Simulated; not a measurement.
WHCl4F2: several calculations on one system

## 1. Relaxation

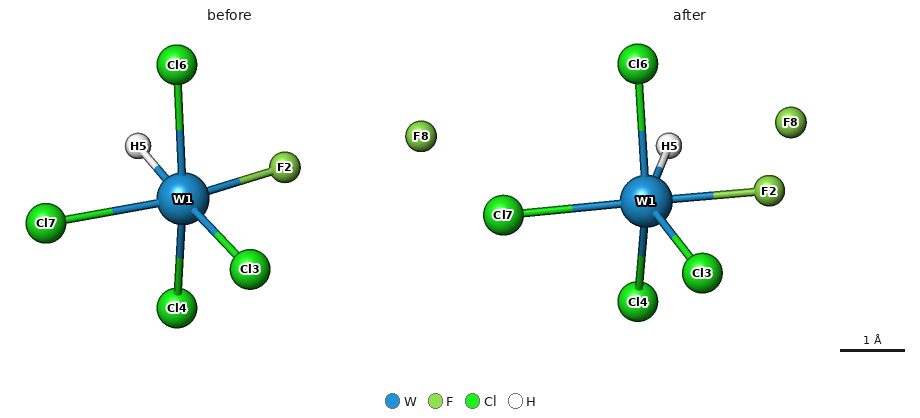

The structure of WHCl4F2 (multiplicity 2) before (left) and after (right) a relaxation, at one scale.

The picture is a ball-and-stick view, seen at a tilt.

The run was meant to prepare an end point of a later path (reaction) calculation, from a guessed geometry; whether the relaxed structure still is that end point isn't judged here.

All numbers below come from an electronic-structure code, UKS PBE/def2-SVP. Set-up: collinear spin; force threshold 0.03 eV/Å; at most 50 steps.

### What changed between the two?

Over 14 geometry steps the energy falls by 24.6 kJ/mol. The largest force component goes from 0.38 to 0.021 eV/Å. The atom that moves furthest after the best rigid fit is F8 (1.48 Å). Largest moves by element: F 1.48 Å, H 1.12 Å, Cl 0.24 Å, W 0.09 Å. Among the contacts that change: W1–F8 4.194 → 3.278 Å, W1–F2 1.861 → 1.966 Å, W1–Cl3 2.362 → 2.321 Å, W1–H5 1.727 → 1.696 Å. Bond angles that change, for instance: Cl3–W1–H5 177.6° → 145.4°, H5–W1–Cl7 84.5° → 112.6°, F2–W1–Cl3 93.5° → 76.8°. The run took 3.6 min on 4 threads of Arm Neoverse V1, on a shared host, peak memory 0.45 GiB.

Limits of the set-up: the start holds two separate molecules, 2.3 Å apart at their closest, whose relative position is a soft coordinate and is computed without a dispersion correction.

## 2. Relaxation

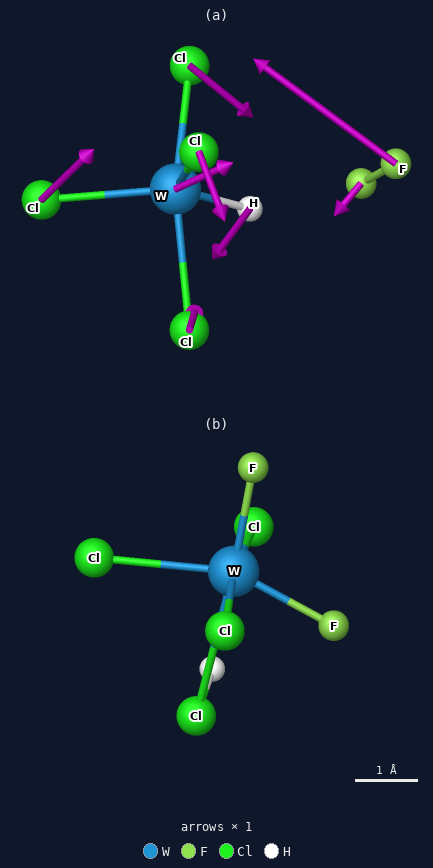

The structure of WHCl₄F₂ (multiplicity 2) before (top) and after (bottom) a relaxation, at one scale. The purple arrows give the displacements, at their true length.

Style: ball-and-stick. Shown at a tilt.

The run was meant to prepare an end point of a later path (reaction) calculation, from a guessed geometry; whether the relaxed structure still is that end point isn't judged here.

The calculation used UKS PBE/def2-SVP. Settings: collinear spin; force threshold 0.03 eV/Å; at most 50 steps.

**Describe what moved and what it gained.**

The energy falls by 658.2 kJ/mol in 41 accepted moves (45 points after the start). Largest force component: 3.8 eV/Å at the start, 0.025 eV/Å at the end. The line search rejected the trial steps at points 6, 11, 17, 30 of the run, counted from 0. An F atom moves most after the best rigid fit: 2.90 Å. Largest moves by element: F 2.90 Å, Cl 1.59 Å, H 1.25 Å, W 1.20 Å. Among the contacts that change: F–W 3.907 → 1.859 Å, F–F 1.307 → 3.029 Å, H–W 1.697 → 2.933 Å, Cl–H 2.534 → 1.321 Å. New bonds form, among them: Cl–H (2.53 → 1.32 Å), F–W (3.05 → 1.87 Å), F–W (3.91 → 1.86 Å). Bonds break, among them: F–F (1.31 → 3.03 Å), H–W (1.70 → 2.93 Å). Bond angles that change, for instance: Cl–W–Cl 151.2° → 79.5°, Cl–W–Cl 102.0° → 172.0°, Cl–W–Cl 116.3° → 92.8°. Cost: 4.4 min on 4 threads of Arm Neoverse V1, with other jobs on the host, peak memory 0.41 GiB.

Limits of the set-up: the start holds two separate molecules, 2.4 Å apart at their closest, whose relative position is a soft coordinate and is computed without a dispersion correction.

## 3. Path

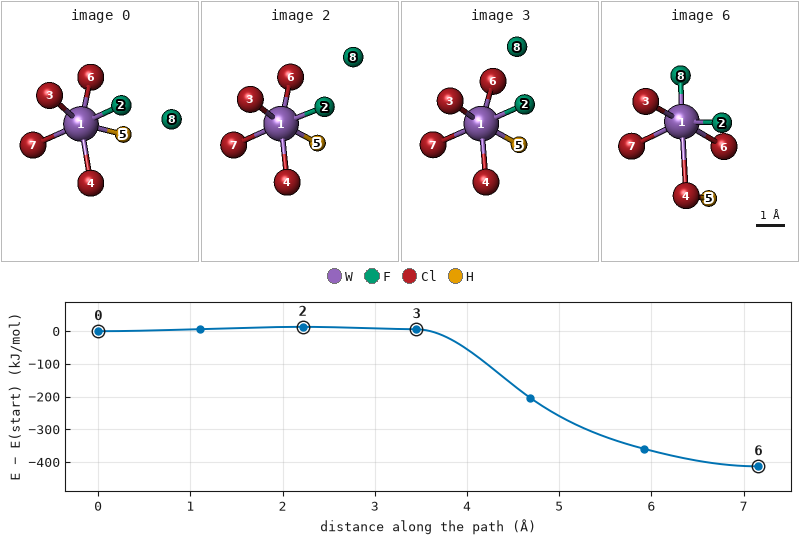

A search for the minimum-energy path of WHCl₄F₂ (multiplicity 2) by the nudged elastic band. Images are numbered from 0 (start) to 6 (end). Style: ball-and-stick. Shown at a tilt.

Method: UKS PBE/def2-SVP. Set-up: 5 movable images; climbing image; force threshold 0.03 eV/Å; iteration limit 60; starting path through a guess of the saddle point.

Q: What happens along the path, and what is the barrier?

A: Breaking: W1–H5 (1.70 → 1.71 at the top → 2.93 Å). Forming: Cl4–H5 (2.52 → 2.51 at the top → 1.32 Å), W1–F8 (3.28 → 3.57 at the top → 1.86 Å). Forward barrier 13.3 kJ/mol, backward barrier 426.1 kJ/mol, with image 2 at the top; the reaction energy is −412.8 kJ/mol. The band converged in 21 iterations, with a climbing image at the top. At the top, the vibrational analysis gives one imaginary mode (53i cm⁻¹), as a transition state must have.

Cost: 12 min on 4 threads of Arm Neoverse V1, on a shared host, peak memory 0.46 GiB.
